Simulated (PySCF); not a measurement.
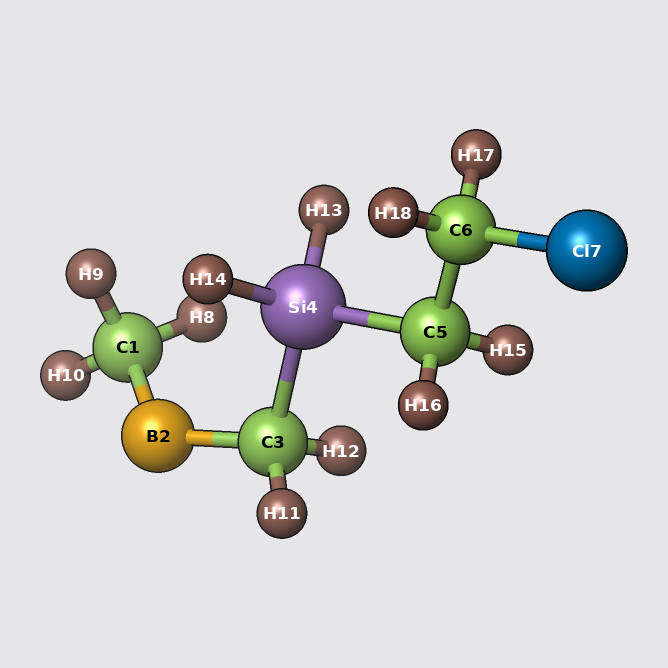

State: neutral, doublet. The computed structure is the end point of a GFN2-xTB optimisation. No frequency run is at hand to confirm it as a minimum. Method: UKS B3LYP, pcH-1 on B C Cl H Si, non-relativistic (PySCF 2.14.0). Fermi-contact and spin-dipolar terms alone, no spin-orbit part.

**Which nucleus has the largest dipolar (anisotropic) hyperfine coupling?**

11B at B2: principal values −41.7, −41.7, 83.4 MHz.

List the isotropic and dipolar parts for the nuclei with the largest dipolar parts, one of each equivalent set.

```tsv
atom	isotope	a_iso (MHz)	dipolar part (MHz)
B2	11B	357.7	−41.7, −41.7, 83.4
H11	1H	49.0	−5.9, −4.7, 10.6
H10	1H	28.4	−5.7, −4.5, 10.2
H9	1H	−4.6	−5.4, −3.6, 9.0
C3	13C	45.8	−5.6, −3.2, 8.8
C1	13C	48.9	−5.1, −3.6, 8.7
H12	1H	24.9	−4.6, −2.8, 7.4
H8	1H	69.5	−4.4, −1.9, 6.3
```

The geometry is semi-empirical. Around B, Si such bond lengths and angles can be off by a tenth of an ångström or more and by several degrees, and values that hang on the shape move with them.

Cost: the PySCF run behind this (18 atoms in its input) took 85 s of wall time on one thread of Arm Neoverse V2, with a peak memory of 1.1 GiB. The host was shared with other jobs.
